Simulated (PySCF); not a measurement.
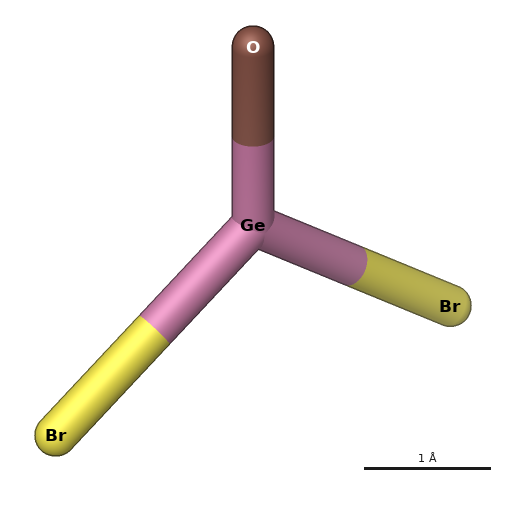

Stick drawing of a structure. Every bond is drawn as one stick, whatever its order.

The computed structure is the end point of a PBE/def2-SVP optimisation.

Description:

It has 4 atoms: 1 germanium, 2 bromine and 1 oxygen (GeBr2O). SMILES: `[O]=[Ge]([Br])[Br]`. This geometry has C2v symmetry. All atoms lie on one plane. Coordination: 1 Ge trigonal planar.

More results for the same structure follow; atom numbers are the same in all pictures, views and colours differ.

## Vibrations

Harmonic vibrations computed with RKS-based PBE, Ge def2-SVP, O def2-SVP, Br def2-SVP; non-relativistic; density fitting (PySCF 2.14.0) at a stationary point of the same level.

List the wavenumbers.

Answer. 6 modes: 96, 153, 182, 273, 324, 946 cm⁻¹.

## Bond orders

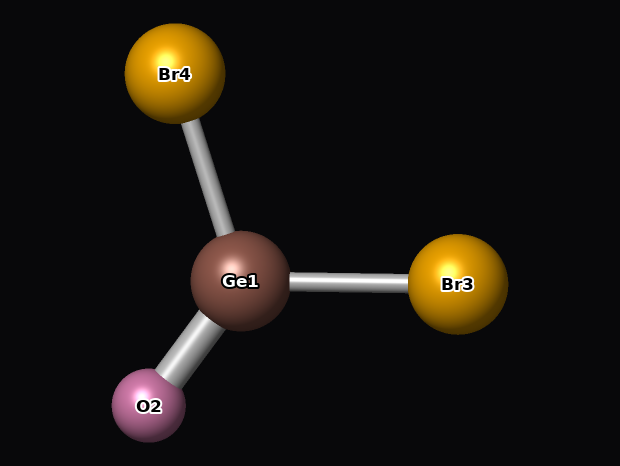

The thickness of each stick grows with its Mayer bond order. Level of theory: PBE/def2-SVP (PySCF 2.14.0).

List the Mayer bond orders of Ge1–O2, Ge1–Br3 (one bond of each equivalent set).

| bond | Mayer order | length (Å) |
| --- | --- | --- |
| Ge1–O2 | 2.02 | 1.648 |
| Ge1–Br3 | 1.03 | 2.302 |

## Dipole moment

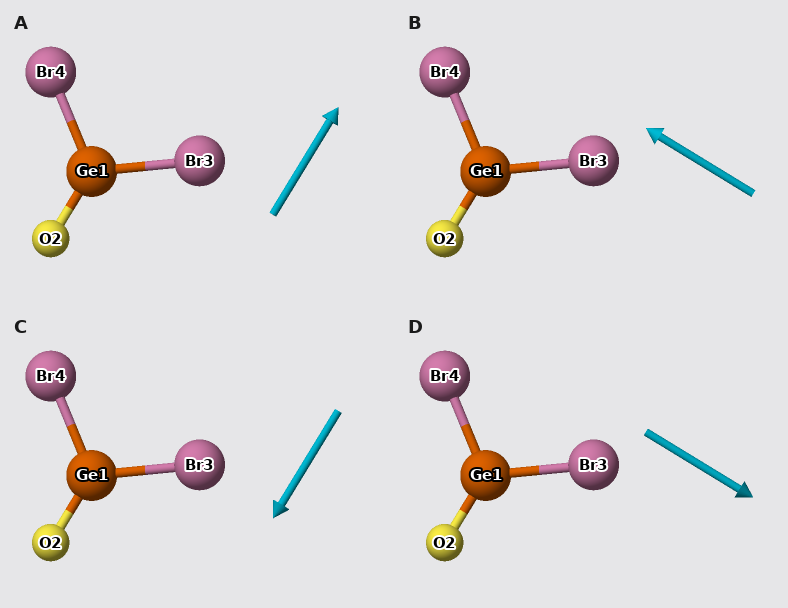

The same molecule four times, each with an arrow. Method: RKS-based PBE, Ge def2-SVP, O def2-SVP, Br def2-SVP; non-relativistic; density fitting (PySCF 2.14.0).

Which arrow points along the dipole moment, from the negative to the positive end?

Answer. A. The dipole moment is 2.52 D; it points from the side of O2 to the side of Br3, Br4 (the outermost atoms at the two ends).

Cost: the PySCF run behind this (4 atoms in its input) took 30 s (wall time) on 4 threads (processor not recorded).
